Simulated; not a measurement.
# ZrAs3: one candidate structure

Where does ZrAs3 go from the start given, TiAl3 (D0_22) type (I4/mmm, No. 139)?

Method: DFT PBE, scalar-relativistic, plane waves, PAW.

### Step 1. The structure to begin with

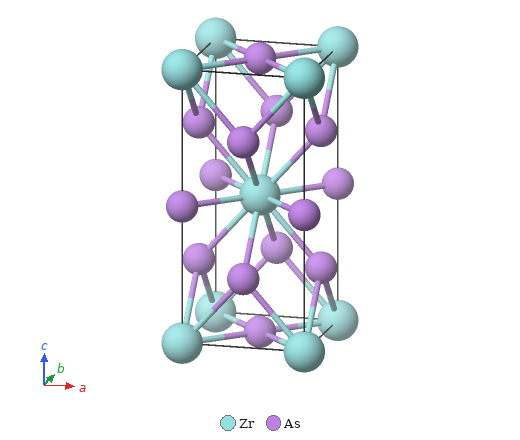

Start, viewed slightly off an axis; zirconium light teal, arsenic purple. Atoms on the faces are drawn again on the opposite ones. The cell drawn here is the conventional one.

Structure file:

```
Zr As
1.0
    -2.06761    2.06761    4.61856
     2.06761   -2.06761    4.61856
     2.06761    2.06761   -4.61856
Zr As
1 3
Direct
  0.00000 0.00000 0.00000
  0.50000 0.50000 0.00000
  0.25000 0.75000 0.50000
  0.75000 0.25000 0.50000
```

### Step 2. Quick check of gap, pressure and forces

The input, input.yaml:

```yaml
crystal:
  lattice:
    - [-2.067609667, 2.067609667, 4.6185566588]
    - [2.067609667, -2.067609667, 4.6185566588]
    - [2.067609667, 2.067609667, -4.6185566588]
  atoms:
    - { symbol: Zr, position: [0.0, 0.0, 0.0] }
    - { symbol: As, position: [0.5, 0.5, 0.0] }
    - { symbol: As, position: [0.25, 0.75, 0.5] }
    - { symbol: As, position: [0.75, 0.25, 0.5] }
basis:
  ecutwfc: 420
kpoints:
  mp_grid: { grid: [6, 6, 6] }
hamiltonian:
  xc: pbe
scf:
  occupations: { method: gaussian, width: 0.1 }
  lower_state_search: "off"
output:
  forces: true
  stress: true
  eigenvalues: true
```

Launch:

```console
$ dft run input.yaml --threads 1 --pin off --max-ram 2560MiB --backend cpu --events-out ev --progress --plain --runs-dir out
```

Output, shortened:

```text
[...]
SCF converged after 7 iterations
Free energy (F): -18753.317520 eV
[...]
E sigma→0 (E₀):  -18753.308507 eV
Entropy (-TS):   -0.018026 eV (-4.507 meV/atom)
Fermi energy:    13.474218 eV
[...]
--- Forces (eV/Å), atoms counted from 1 ---
  atom   1  Zr     0.00000000     0.00000000     0.00000000
  atom   2  As     0.00000000     0.00000000     0.00000000
  atom   3  As     0.00000000    -0.00000000     0.00000000
  atom   4  As    -0.00000000     0.00000000     0.00000000
[...]
--- Stress (GPa, compression-positive) ---
       -6.423473       0.000000       0.000000
        0.000000      -6.423473       0.000000
        0.000000      -0.000000       0.728911
  P = ⅓ Tr σ = -4.0393 GPa (-40.393 kbar)
--- Band table (eV; the first three rows and the last of 30) ---
[...]
```

Wall time 9.2 s (1 thread of Intel Xeon Platinum 8259CL at 2.50GHz (Skylake/Cascade Lake), shared host); peak memory 0.44 GiB.

From the probe: pressure -4.0 GPa, largest force 0.00 eV/Å, gap on this mesh none (metal). Stress or forces are large, so a loose relaxation on a coarse mesh comes first.

### Step 3. Rough relaxation on the coarse mesh

input.yaml, as its differences from that of step 2:

```diff
@@ -23 +23,6 @@
   eigenvalues: true
+relax:
+  adjacent_minimum: "off"
+  f_tol: 0.04
+  max_steps: 70
+  cell: { stress_tol: 0.4 }
```

Launch:

```console
$ dft run input.yaml --threads 1 --pin off --max-ram 2560MiB --backend cpu --events-out ev --progress --plain --runs-dir out
```

Output:

```text
Warning: RAYON_NUM_THREADS=1 ignored (pool sized by the plan → 1); use --threads N
Engine: dft, x86_64-unknown-linux-gnu
Pseudopotentials: kind: paw
Pseudopotential: Zr, paw, valence charge 12, recommended cutoff 420 eV (normal), Zr.paw
Pseudopotential: As, paw, valence charge 15, recommended cutoff 420 eV (normal), As.paw
Functional definition: PBE
  parameter kappa = 0.804
  parameter beta = 0.06672455060314922
  exchange = pbe_x(kappa = kappa, mu = beta*pi^2/3)
  correlation = pbe_c(beta = beta)
Crystal: 4 atoms, lattice volume = 78.977 Å³
Basis set: ecut = 420 eV, 1555 PW (Γ), exchange–correlation on 80×80×80 points (8 copies of the dense FFT grid, shifted against one another)
Bands: 35, of which v1, the nominal top of the filled ones, is band 29 counted from 1 (28 counted from 0)
Symmetry: 16 space group operations
Space group: I4/mmm (ITA 139), of the structure as read, at distance tolerance 4.3e-5 Å
k-points: 30 of 216
Non-local potential: Zr, projectors of the file, l = 0: 3, l = 1: 2, l = 2: 2, l = 3: 2
Non-local potential: As, projectors of the file, l = 0: 2, l = 1: 2, l = 2: 3, l = 3: 1
PAW form: soft (Blöchl's): semilocal exchange-correlation on the pseudo side does not see the compensation charge
PAW one-centre angular grid: Zr, 590 points (default); XC on 64 Gauss nodes
PAW one-centre angular grid: As, 590 points (default); XC on 64 Gauss nodes
Initial density: superposition of atomic densities (neutral atoms: chi_scale 0, normalization atom), corrected by the library's trained network
Initial wavefunctions: pseudopotential atomic-orbital guess
Functional: x = pbe(κ = 0.804, μ = 0.2195149727645171), c = pbe(β = 0.06672455060314922)
SCF iter   1: F=—  HF=-18753.317883 eV  |F-HF|=—  |Δ(HF+E_count)|=         —  Δρ=2.98e-3  dr2=9.48e-3  ethr=1.77e-3  ⟨swp⟩=5.9  Hψ=3939  notcnv=0
preconditioner: auto → Kerker (q_TF=auto, 2.584 Å⁻¹)  [metal: Δε(μ)=0.083 eV  Ē_g=7.634 eV  σ=0.100 eV  W_gap=0.42  n_scr=30 (ndim 8)  ℏωp=18.2 eV  f_vac=0.000  D(μ)=3.63/eV (n_scr^D=32)]
SCF iter   2: F=—  HF=-18753.317202 eV  |F-HF|=—  |Δ(HF+E_count)|=   6.81e-4  Δρ=1.60e-3  dr2=2.13e-3  ethr=1.66e-5  ⟨swp⟩=1.2  Hψ=1327  notcnv=0
SCF iter   3: F=—  HF=-18753.317547 eV  |F-HF|=—  |Δ(HF+E_count)|=   3.45e-4  Δρ=4.85e-4  dr2=2.23e-4  ethr=3.73e-6  ⟨swp⟩=2.0  Hψ=1537  notcnv=0
SCF iter   4: F=—  HF=-18753.317535 eV  |F-HF|=—  |Δ(HF+E_count)|=   1.26e-5  Δρ=2.05e-4  dr2=4.49e-5  ethr=3.92e-7  ⟨swp⟩=2.0  Hψ=1839  notcnv=0
SCF iter   5: F=—  HF=-18753.317519 eV  |F-HF|=—  |Δ(HF+E_count)|=   1.54e-5  Δρ=8.44e-5  dr2=6.13e-6  ethr=7.87e-8  ⟨swp⟩=2.0  Hψ=1838  notcnv=0
SCF iter   6: F=—  HF=-18753.317520 eV  |F-HF|=—  |Δ(HF+E_count)|=   8.43e-7  Δρ=1.62e-5  dr2=2.77e-7  ethr=1.08e-8  ⟨swp⟩=3.0  Hψ=1911  notcnv=0
SCF iter   7: F=-18753.317520 eV  HF=-18753.317520 eV  |F-HF|=7.89e-8  |Δ(HF+E_count)|=   8.17e-8  Δρ=4.34e-6  dr2=2.80e-8  ethr=1.75e-10  ⟨swp⟩=7.0  Hψ=4286  notcnv=0
SCF 1 converged in 7 iterations: F = -18753.317520 eV  dr2 = 2.80e-8
relax step   1: F+E_penalty+E_count = -18753.31752010 eV  Δ(F+E_penalty+E_count) = +0.000e0 eV  max|allowed force component| = 4.337e-19 eV/Å  Δτ_max = 0.0000 Å  P = -4.039 GPa  Ω = 78.977 Å³  (7 SCF iters, dr2 threshold 1.00e-7 eV, accepted)
Crystal: 4 atoms, lattice volume = 72.948 Å³
Basis set: ecut = 420 eV, 1443 PW (Γ), exchange–correlation on 80×80×80 points (8 copies of the dense FFT grid, shifted against one another)
Initial density: handed on by an earlier stage of this run
Initial wavefunctions: those handed on with the density
iter 1 solved again at ethr=3.86e-4 eV; its pass at ethr=3.10e-3 eV (dr2=2.20e-1 eV) is discarded
SCF iter   1: F=—  HF=-18753.451485 eV  |F-HF|=—  |Δ(HF+E_count)|=         —  Δρ=8.83e-3  dr2=2.23e-1  ethr=3.86e-4  ⟨swp⟩=1.0  Hψ=5207  notcnv=0
preconditioner: auto → Kerker (q_TF=auto, 2.618 Å⁻¹)  [metal: Δε(μ)=0.017 eV  Ē_g=8.035 eV  σ=0.100 eV  W_gap=0.10  n_scr=22 (ndim 8)  ℏωp=19.0 eV  f_vac=0.000  D(μ)=2.43/eV (n_scr^D=14)]
SCF iter   2: F=—  HF=-18753.419036 eV  |F-HF|=—  |Δ(HF+E_count)|=   3.24e-2  Δρ=4.82e-3  dr2=6.28e-2  ethr=3.86e-4  ⟨swp⟩=1.8  Hψ=1111  notcnv=0
SCF iter   3: F=—  HF=-18753.405285 eV  |F-HF|=—  |Δ(HF+E_count)|=   1.38e-2  Δρ=1.76e-3  dr2=6.66e-3  ethr=1.10e-4  ⟨swp⟩=2.8  Hψ=1933  notcnv=0
SCF iter   4: F=—  HF=-18753.403295 eV  |F-HF|=—  |Δ(HF+E_count)|=   1.99e-3  Δρ=8.13e-4  dr2=6.39e-4  ethr=1.17e-5  ⟨swp⟩=2.0  Hψ=1890  notcnv=0  defer=2
SCF iter   5: F=—  HF=-18753.403115 eV  |F-HF|=—  |Δ(HF+E_count)|=   1.81e-4  Δρ=3.47e-4  dr2=1.06e-4  ethr=1.12e-6  ⟨swp⟩=2.0  Hψ=1840  notcnv=0  defer=2
SCF iter   6: F=—  HF=-18753.403106 eV  |F-HF|=—  |Δ(HF+E_count)|=   8.94e-6  Δρ=7.16e-5  dr2=3.26e-6  ethr=1.86e-7  ⟨swp⟩=2.0  Hψ=1298  notcnv=0  defer=2
SCF iter   7: F=-18753.403106 eV  HF=-18753.403106 eV  |F-HF|=4.43e-8  |Δ(HF+E_count)|=   4.38e-7  Δρ=1.30e-5  dr2=1.02e-7  ethr=7.02e-10  ⟨swp⟩=6.9  Hψ=4743  notcnv=0
SCF 2 converged in 7 iterations: F = -18753.403106 eV  dr2 = 1.02e-7
relax step   2: F+E_penalty+E_count = -18753.40310631 eV  Δ(F+E_penalty+E_count) = -8.559e-2 eV  max|allowed force component| = 1.952e-18 eV/Å  Δτ_max = 0.0000 Å  P = +4.845 GPa  Ω = 72.948 Å³  energy of the carried Pulay correction = +9.129e-4 eV  (7 SCF iters, dr2 threshold 4.00e-7 eV, accepted)
Crystal: 4 atoms, lattice volume = 76.861 Å³
Basis set: ecut = 420 eV, 1493 PW (Γ), exchange–correlation on 80×80×80 points (8 copies of the dense FFT grid, shifted against one another)
iter 1 solved again at ethr=1.35e-4 eV; its pass at ethr=3.10e-3 eV (dr2=7.67e-2 eV) is discarded
SCF iter   1: F=—  HF=-18753.463429 eV  |F-HF|=—  |Δ(HF+E_count)|=         —  Δρ=5.22e-3  dr2=7.67e-2  ethr=1.35e-4  ⟨swp⟩=1.0  Hψ=5659  notcnv=0
preconditioner: auto → Kerker (q_TF=auto, 2.596 Å⁻¹)  [metal: Δε(μ)=0.035 eV  Ē_g=7.839 eV  σ=0.100 eV  W_gap=0.19  n_scr=30 (ndim 8)  ℏωp=18.5 eV  f_vac=0.000  D(μ)=2.63/eV (n_scr^D=14)]
SCF iter   2: F=—  HF=-18753.451753 eV  |F-HF|=—  |Δ(HF+E_count)|=   1.17e-2  Δρ=2.01e-3  dr2=1.25e-2  ethr=1.35e-4  ⟨swp⟩=1.6  Hψ=1084  notcnv=0
SCF iter   3: F=—  HF=-18753.449621 eV  |F-HF|=—  |Δ(HF+E_count)|=   2.13e-3  Δρ=8.02e-4  dr2=1.04e-3  ethr=2.19e-5  ⟨swp⟩=2.1  Hψ=1364  notcnv=0
SCF iter   4: F=—  HF=-18753.449418 eV  |F-HF|=—  |Δ(HF+E_count)|=   2.03e-4  Δρ=3.34e-4  dr2=1.67e-4  ethr=1.83e-6  ⟨swp⟩=2.1  Hψ=1874  notcnv=0
SCF iter   5: F=—  HF=-18753.449345 eV  |F-HF|=—  |Δ(HF+E_count)|=   7.30e-5  Δρ=1.61e-4  dr2=3.10e-5  ethr=2.93e-7  ⟨swp⟩=2.0  Hψ=1877  notcnv=0
SCF iter   6: F=—  HF=-18753.449346 eV  |F-HF|=—  |Δ(HF+E_count)|=   3.10e-7  Δρ=5.93e-5  dr2=6.72e-6  ethr=5.44e-8  ⟨swp⟩=2.0  Hψ=1338  notcnv=0
SCF iter   7: F=-18753.449344 eV  HF=-18753.449345 eV  |F-HF|=2.74e-7  |Δ(HF+E_count)|=   1.15e-6  Δρ=1.17e-5  dr2=1.73e-7  ethr=7.02e-10  ⟨swp⟩=3.3  Hψ=4451  notcnv=0
the search or the solves at the SCF's close seem to have found levels that the self-consistency loop had missed (the run counts 1). By its estimate they hold under 1e-12 electrons; where the run keeps them, the occupations were computed again with them
SCF 3 converged in 7 iterations: F = -18753.449344 eV  dr2 = 1.73e-7
relax step   3: F+E_penalty+E_count = -18753.44934433 eV  Δ(F+E_penalty+E_count) = -4.624e-2 eV  max|allowed force component| = 4.337e-19 eV/Å  Δτ_max = 0.0000 Å  P = -0.712 GPa  Ω = 76.861 Å³  energy of the carried Pulay correction = +3.147e-4 eV  (7 SCF iters, dr2 threshold 4.00e-7 eV, accepted)
Crystal: 4 atoms, lattice volume = 76.339 Å³
iter 1 solved again at ethr=2.30e-6 eV; its pass at ethr=3.10e-3 eV (dr2=1.31e-3 eV) is discarded
SCF iter   1: F=—  HF=-18753.450887 eV  |F-HF|=—  |Δ(HF+E_count)|=         —  Δρ=6.83e-4  dr2=1.30e-3  ethr=2.30e-6  ⟨swp⟩=2.0  Hψ=4325  notcnv=0
preconditioner: auto → Kerker (q_TF=auto, 2.599 Å⁻¹)  [metal: Δε(μ)=0.046 eV  Ē_g=7.825 eV  σ=0.100 eV  W_gap=0.25  n_scr=30 (ndim 8)  ℏωp=18.5 eV  f_vac=0.000  D(μ)=2.97/eV (n_scr^D=32)]
SCF iter   2: F=—  HF=-18753.450697 eV  |F-HF|=—  |Δ(HF+E_count)|=   1.90e-4  Δρ=2.39e-4  dr2=1.74e-4  ethr=2.28e-6  ⟨swp⟩=1.6  Hψ=1088  notcnv=0
SCF iter   3: F=—  HF=-18753.450666 eV  |F-HF|=—  |Δ(HF+E_count)|=   3.13e-5  Δρ=1.04e-4  dr2=2.07e-5  ethr=3.05e-7  ⟨swp⟩=1.7  Hψ=1101  notcnv=0
SCF iter   4: F=—  HF=-18753.450662 eV  |F-HF|=—  |Δ(HF+E_count)|=   3.85e-6  Δρ=4.12e-5  dr2=2.26e-6  ethr=3.64e-8  ⟨swp⟩=2.0  Hψ=1845  notcnv=0
SCF iter   5: F=-18753.450660 eV  HF=-18753.450660 eV  |F-HF|=6.92e-8  |Δ(HF+E_count)|=   1.32e-6  Δρ=2.05e-5  dr2=3.90e-7  ethr=7.02e-10  ⟨swp⟩=5.1  Hψ=4472  notcnv=0
SCF 4 converged in 5 iterations: F = -18753.450660 eV  dr2 = 3.90e-7
relax step   4: F+E_penalty+E_count = -18753.45066040 eV  Δ(F+E_penalty+E_count) = -1.316e-3 eV  max|allowed force component| = 1.084e-18 eV/Å  Δτ_max = 0.0000 Å  P = -0.051 GPa  Ω = 76.339 Å³  energy of the carried Pulay correction = +3.927e-4 eV  (5 SCF iters, dr2 threshold 4.00e-7 eV, accepted)
Initial wavefunctions: pseudopotential atomic-orbital guess (no wavefunctions were taken with the density)
iter 1 solved again at ethr=3.18e-8 eV; its pass at ethr=3.10e-3 eV (dr2=1.81e-5 eV) is discarded
SCF iter   1: F=—  HF=-18753.450382 eV  |F-HF|=—  |Δ(HF+E_count)|=         —  Δρ=5.50e-5  dr2=5.42e-7  ethr=3.18e-8  ⟨swp⟩=3.1  Hψ=6662  notcnv=0
preconditioner: auto → Kerker (q_TF=auto, 2.599 Å⁻¹)  [metal: Δε(μ)=0.054 eV  Ē_g=7.832 eV  σ=0.100 eV  W_gap=0.30  n_scr=30 (ndim 8)  ℏωp=18.5 eV  f_vac=0.000  D(μ)=2.94/eV (n_scr^D=32)]
SCF iter   2: F=—  HF=-18753.450386 eV  |F-HF|=—  |Δ(HF+E_count)|=   3.78e-6  Δρ=3.10e-5  dr2=2.88e-7  ethr=9.52e-10  ⟨swp⟩=2.0  Hψ=1770  notcnv=0
SCF iter   3: F=—  HF=-18753.450387 eV  |F-HF|=—  |Δ(HF+E_count)|=   8.74e-7  Δρ=1.17e-5  dr2=7.71e-8  ethr=5.05e-10  ⟨swp⟩=1.1  Hψ=1054  notcnv=0
SCF iter   4: F=—  HF=-18753.450387 eV  |F-HF|=—  |Δ(HF+E_count)|=   7.46e-8  Δρ=3.09e-6  dr2=1.24e-8  ethr=1.35e-10  ⟨swp⟩=2.3  Hψ=1485  notcnv=0
SCF iter   5: F=-18753.450387 eV  HF=-18753.450387 eV  |F-HF|=8.73e-11  |Δ(HF+E_count)|=   1.70e-9  Δρ=8.51e-7  dr2=6.01e-10  ethr=4.49e-12  ⟨swp⟩=3.0  Hψ=3797  notcnv=0
SCF 5 converged in 5 iterations: F = -18753.450387 eV  dr2 = 6.01e-10
relax step   5: F+E_penalty+E_count = -18753.45038714 eV  Δ(F+E_penalty+E_count) = +2.733e-4 eV  max|allowed force component| = 8.674e-19 eV/Å  Δτ_max = 0.0000 Å  P = -0.049 GPa  Ω = 76.339 Å³  stress off target by 5.24e-2 GPa  SCF on the basis re-selected at this cell (its energy is not comparable with the rows above)  (5 SCF iters)
basis re-selected at this cell: Δ(F+E_penalty+E_count) = +2.733e-4 eV, ΔP = +0.002 GPa vs the last step (what re-selecting the basis moved, of the pressure what is left beyond the Pulay correction that the steps carried, after the strain that the cell walked since its last selection, with what the two solves' SCF thresholds leave and, on support functions, any second-order correction that the steps lacked; it is no measure of the basis error at this ecutwfc). This SCF's stress stands 5.24e-2 GPa from its target on what of the cell is left free (relax.cell.stress_tol is 4.00e-1 GPa) and its largest allowed force component is 8.67e-19 eV/Å (relax.f_tol is 4.00e-2 eV/Å): within both
SCF converged after 5 iterations
Free energy (F): -18753.450387 eV
Harris-Foulkes:  -18753.450387 eV  (|F-HF|=8.73e-11)
Internal energy: -18753.435706 eV  (E = F + TS)
E sigma→0 (E₀):  -18753.443046 eV
Entropy (-TS):   -0.014681 eV (-3.670 meV/atom)
Fermi energy:    14.033323 eV
--- Per-component energies (eV) ---
  E_band       = -653.322792
  E_kinetic    = 641.661303
  E_local      = -4981.252290  (includes V_loc(G=0)·N_el)
  E_nonlocal   = -1933.066496
  E_hartree    = 2715.454429
  E_xc         = -401.268995
  E_vxc        = -431.259005  (∫ρ·V_xc dr)
  E_paw        = -8457.104832  (= ΣΔE_a)
  E_vpaw       = 619.685207  (= ΣTr[D̂ρ^β])
  E_aug_tail   = 0.000048  (compensation charges beyond the density's cutoff)
  E_ewald      = -6337.858874
  E_smearing   = -0.014681  (= −TS)
  E_closure    = 0.000000  (closes the sum)
  Σ components = -18753.450387   (vs F -18753.450387, Δ=0.00e0)
--- Forces (eV/Å), atoms counted from 1 ---
  atom   1  Zr     0.00000000     0.00000000    -0.00000000
  atom   2  As    -0.00000000     0.00000000     0.00000000
  atom   3  As     0.00000000     0.00000000    -0.00000000
  atom   4  As     0.00000000    -0.00000000     0.00000000
  max |Σ_I F_I| component: 8.67e-19 eV/Å
--- Stress (GPa, compression-positive) ---
       -0.052374      -0.000000      -0.000000
       -0.000000      -0.052374       0.000000
       -0.000000       0.000000      -0.042291
  P = ⅓ Tr σ = -0.0490 GPa (-0.490 kbar)
--- Band table (eV; the first three rows and the last of 30) ---
  k-point 0: bands = ["-35.7627", "-22.0929", "-22.0640", "-22.0378", "-22.0350", "-22.0350", "-22.0248", "-22.0171", "-22.0171", "-22.0030", "-21.9964", "-21.7941", "-21.7604", "-21.7604", "-21.6951", "-21.6790", "-13.7839", "-13.7839", "-13.7575", "-0.4096", "3.8389", "6.1748", "8.3336", "9.8058", "9.8058", "10.9688", "12.5046", "12.5046", "14.4113", "15.0741", "15.6060", "16.3399", "16.3399", "17.2234", "17.7683"]
  k-point 1: bands = ["-35.7611", "-22.0820", "-22.0586", "-22.0356", "-22.0324", "-22.0301", "-22.0291", "-22.0222", "-22.0166", "-22.0147", "-22.0013", "-21.7943", "-21.7606", "-21.7605", "-21.6960", "-21.6784", "-13.8002", "-13.7996", "-13.7537", "0.0849", "4.0218", "4.9210", "8.1925", "9.6772", "10.0515", "10.4863", "11.9724", "14.0704", "14.0967", "15.1395", "15.2338", "16.2381", "16.6522", "16.8759", "17.1830"]
  k-point 2: bands = ["-35.7581", "-22.0669", "-22.0478", "-22.0464", "-22.0379", "-22.0368", "-22.0324", "-22.0202", "-22.0156", "-22.0149", "-22.0027", "-21.7940", "-21.7609", "-21.7607", "-21.6955", "-21.6772", "-13.8327", "-13.8313", "-13.7467", "1.4043", "3.5917", "3.8526", "7.7890", "9.3200", "9.5304", "9.9617", "11.0613", "14.4741", "14.9548", "15.7772", "15.7808", "16.2762", "16.2895", "17.0261", "17.6858"]
  k-point 29: bands = ["-35.7626", "-22.0928", "-22.0641", "-22.0378", "-22.0356", "-22.0356", "-22.0247", "-22.0169", "-22.0169", "-22.0034", "-21.9964", "-21.7938", "-21.7599", "-21.7599", "-21.6951", "-21.6788", "-13.7851", "-13.7851", "-13.7673", "0.4772", "1.9435", "5.9078", "9.7764", "9.7764", "10.8177", "13.3278", "13.6850", "14.0588", "14.0588", "14.0662", "14.0662", "14.3758", "14.4837", "15.8009", "16.6491"]
--- Relaxed structure (4 steps of the walk, 4 accepted, 1 SCFs on fresh bases) ---
  F+E_penalty+E_count = -18753.45038714 eV   max|allowed force component| = 8.674e-19 eV/Å   (the final SCF, on the basis selected at the relaxed cell)
  cell:  # Å, volume = 76.3391 Å³
    - [-1.9929141555401924, 1.9929141555401924, 4.805182243569686]
    - [1.9929141555401924, -1.9929141555401924, 4.805182243569686]
    - [1.9929141555401924, 1.9929141555401924, -4.805182243569686]
  atoms:
    - { symbol: Zr, position: [1.0597074309071023e-34, 3.085600730099216e-34, 1.6563499853696766e-34] }
    - { symbol: As, position: [0.5, 0.5, 3.828687966308943e-34] }
    - { symbol: As, position: [0.25, 0.7499999999999999, 0.4999999999999999] }
    - { symbol: As, position: [0.7499999999999999, 0.25, 0.4999999999999999] }
```

Wall time 48 s (1 thread of Intel Xeon Platinum 8259CL at 2.50GHz (Skylake/Cascade Lake), shared host); peak memory 0.48 GiB.

Relaxation path:

| step | energy from step 1 (eV/cell) | largest force component (eV/Å) | pressure (GPa) | volume (Å³) |
| --- | --- | --- | --- | --- |
| 1 | 0.0000 | 0.0000 | -4.04 | 78.98 |
| 2 | -0.0856 | 0.0000 | 4.85 | 72.95 |
| 3 | -0.1318 | 0.0000 | -0.71 | 76.86 |
| 4 | -0.1331 | 0.0000 | -0.05 | 76.34 |
| 5 | -0.1329 | 0.0000 | -0.05 | 76.34 |

Step 1 is the start. Step 5 repeats the geometry before it on a plane-wave basis chosen anew for that cell, so its energy need not be comparable with the rows above.

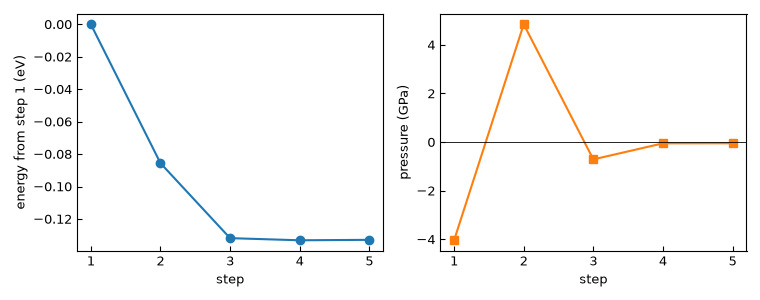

Energy and pressure along the relaxation.

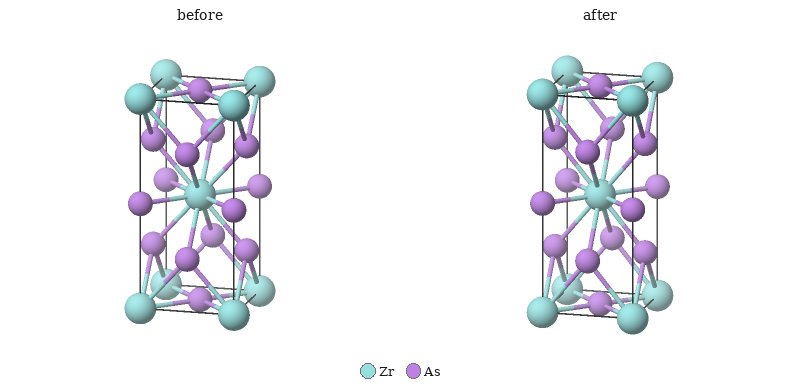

The structure before (left) and after (right) the relaxation, drawn at the same scale.

Lengths and angles in the start's conventional setting:

|  | before | after | change |
| --- | --- | --- | --- |
| a (Å) | 4.135 | 3.986 | -3.6 % |
| b (Å) | 4.135 | 3.986 | -3.6 % |
| c (Å) | 9.237 | 9.610 | +4.0 % |
| volume (Å³/atom) | 19.74 | 19.08 | -3.3 % |
| shortest distance (Å) | 2.924 | 2.818 | -3.6 % |
| space group (0.01 Å) | I4/mmm | I4/mmm | same |

Forces and stress were held to the start's 16 operations: a distortion of lower symmetry was not tested.

(Part 1 of 2 ends here.)
